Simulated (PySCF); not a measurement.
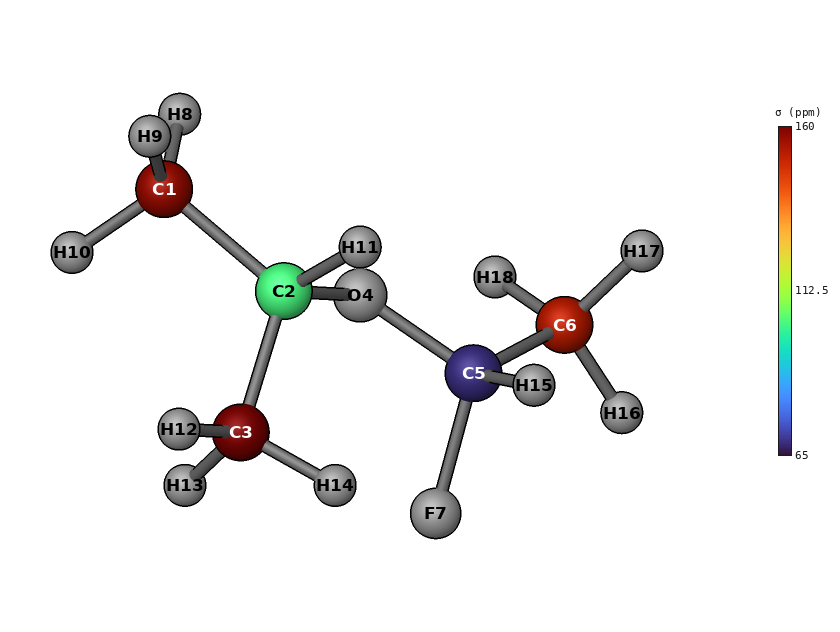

Atoms are coloured by their isotropic NMR shieldings (C only, the others grey). Geometry: a frame of a GFN2-xTB molecular-dynamics simulation, not a minimum. Level of theory: GIAO PBE0/pcSseg-1 NMR shielding, non-relativistic, gas phase (PySCF 2.14.0).

### Which C atom is the most shielded (lowest chemical shift)?

C3 (159.9 ppm).

### Which C atom is the least shielded (highest chemical shift)?

C5 (69.0 ppm).

### How wide is the range of C shifts?

90.9 ppm.

Give the isotropic NMR shieldings of the C atoms atom by atom.

```tsv
atom	σ (ppm)
C1	156.8
C2	103.6
C3	159.9
C5	69.0
C6	152.9
```

Run time: the PBE0/pcSseg-1 NMR shielding run behind this (18 atoms in its input) needed 55 s of wall time on one thread (processor not recorded).
